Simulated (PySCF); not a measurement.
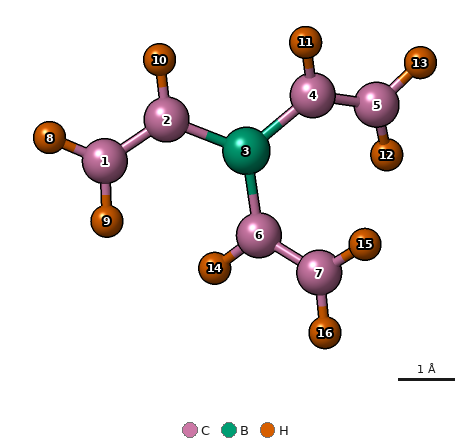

Fig. 1: The structure as given in the input (ball-and-stick view, seen on its broad side; atoms are numbered from 1 in the order of the input).

# Run report: C6H9B, single-point calculation

The run: single-point calculation of C6H9B, SMILES C=CB(C=C)C=C. Method and program: PBE0/def2-TZVP single-point energy, IEF-PCM chloroform (PySCF 2.14.0).

The geometry comes from this level: PBE0-D3(BJ)/def2-SVP.

### The input
```
{"job": {"xc": "PBE0", "basis": "def2-TZVP", "solvent": "chloroform", "kind": "sp"}, "charge": 0, "multiplicity": 1}
C      2.737160     0.404518     0.135394
C      1.740414    -0.432910     0.465559
B      0.236697    -0.198776     0.110794
C     -0.806680    -1.249368     0.601371
C     -1.964906    -1.516432    -0.026433
C     -0.198066     1.054481    -0.711719
C     -1.373466     1.684477    -0.548191
H      3.782078     0.216237     0.407014
H      2.548074     1.326825    -0.423663
H      2.016210    -1.332204     1.032362
H     -0.550172    -1.885485     1.460836
H     -2.268615    -0.957835    -0.918497
H     -2.640896    -2.314603     0.301492
H      0.510515     1.513480    -1.414568
H     -2.122672     1.316953     0.161120
H     -1.627009     2.603704    -1.088964
```

The first line tells a small driver script what to run in PySCF; the rest is the geometry in Å.

Machine: 1 CPU thread, shared host.

Run as:
```bash
OMP_NUM_THREADS=1 python <driver script> task.json out
```

### Output
```
coarse grid: 13184 points
cycle   1  E = -258.5607052572  dE =  5.401e-01  |g| = 4.548e-01  |ddm| = 2.907e+00
cycle   2  E = -258.5477022988  dE =  1.300e-02  |g| = 5.036e-01  |ddm| = 7.837e-01
cycle   3  E = -258.6167749447  dE = -6.907e-02  |g| = 1.063e-01  |ddm| = 4.837e-01
cycle   4  E = -258.6193969511  dE = -2.622e-03  |g| = 3.710e-02  |ddm| = 7.762e-02
cycle   5  E = -258.6197497843  dE = -3.528e-04  |g| = 3.743e-03  |ddm| = 2.535e-02
cycle   6  E = -258.6197534767  dE = -3.692e-06  |g| = 1.329e-03  |ddm| = 3.666e-03
final grid: 126808 points
cycle   7  E = -258.6029473682  dE = -7.407e-05  |g| = 8.618e-03  |ddm| = 8.822e-02
cycle   8  E = -258.6029461885  dE =  1.180e-06  |g| = 8.795e-03  |ddm| = 1.315e-02
cycle   9  E = -258.6029656748  dE = -1.949e-05  |g| = 1.108e-03  |ddm| = 5.916e-03
cycle  10  E = -258.6029659444  dE = -2.697e-07  |g| = 4.688e-04  |ddm| = 9.808e-04
cycle  11  E = -258.6029660011  dE = -5.670e-08  |g| = 8.165e-05  |ddm| = 3.503e-04
cycle  12  E = -258.6029660024  dE = -1.257e-09  |g| = 4.001e-05  |ddm| = 7.710e-05
cycle  13  E = -258.6029660028  dE = -3.816e-10  |g| = 8.721e-06  |ddm| = 2.925e-05
```

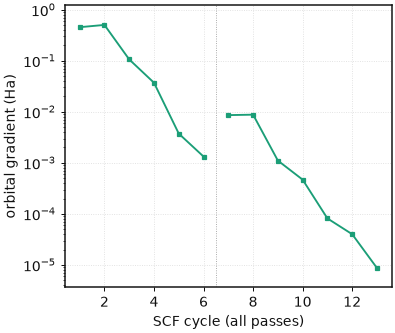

Fig. 2: Convergence of the self-consistent field: orbital gradient against the SCF cycle. The dotted line marks the change from a coarse to the final integration grid. The first 6 cycles use a coarse grid, the final grid takes over at cycle 7, and the field converges after 13 cycles in all.

```
converged SCF energy = -258.6029660028
```

### Summary

- outcome: converged
- total energy: −258.602966 hartree
- HOMO: −7.63 eV
- LUMO: −2.07 eV
- dipole moment: 0.25 D
- wall time: 23 s
- peak memory: 1 GiB

Hardware used: one thread of Arm Neoverse V1. The machine was shared with other jobs.
